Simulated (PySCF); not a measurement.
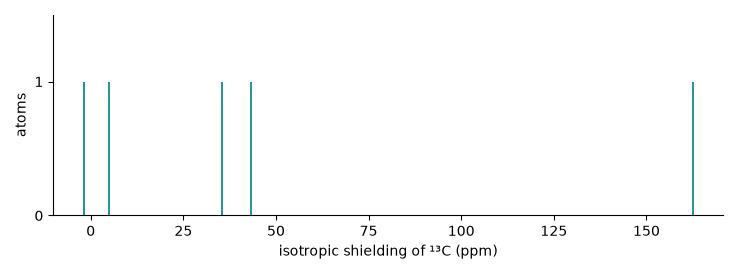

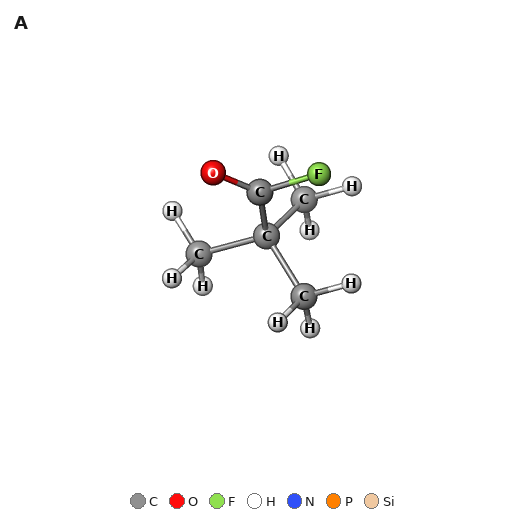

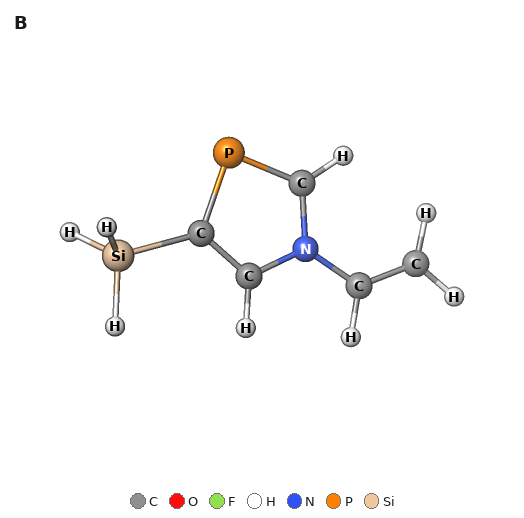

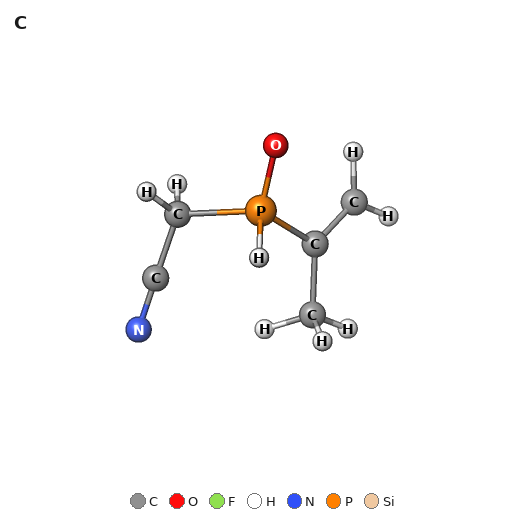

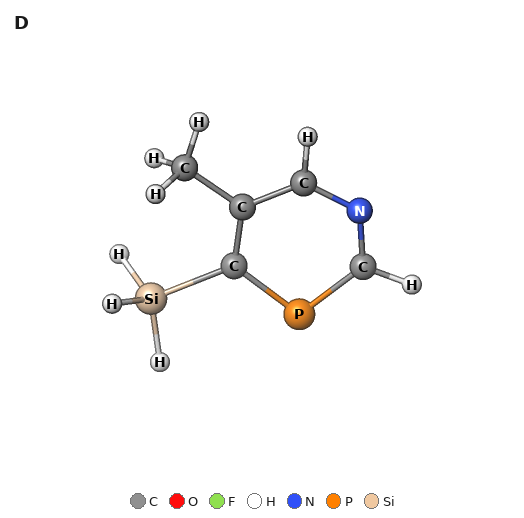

The sticks are computed shieldings of one of the molecules, for one fixed geometry (GFN2-xTB) with near-equal lines merged to their mean. Low shielding means a high chemical shift. Method: GIAO PBE0/pcSseg-1 NMR shielding, non-relativistic, gas phase (PySCF 2.14.0).

### Which molecule gives this pattern?

D, `Cc1cncpc1[SiH3]`. Its 5 C atoms give lines at −1.9, 5.0, 35.5, 43.4, 162.4 ppm.

The geometry is semi-empirical. Around P, Si such bond lengths and angles can be off by a tenth of an ångström or more and by several degrees, and values that hang on the shape move with them.

Timing: 4 timed runs behind this (PBE0/pcSseg-1 NMR shielding; inputs of 16 atoms) needed 60 to 80 s of wall time each, on one thread (processor not recorded).
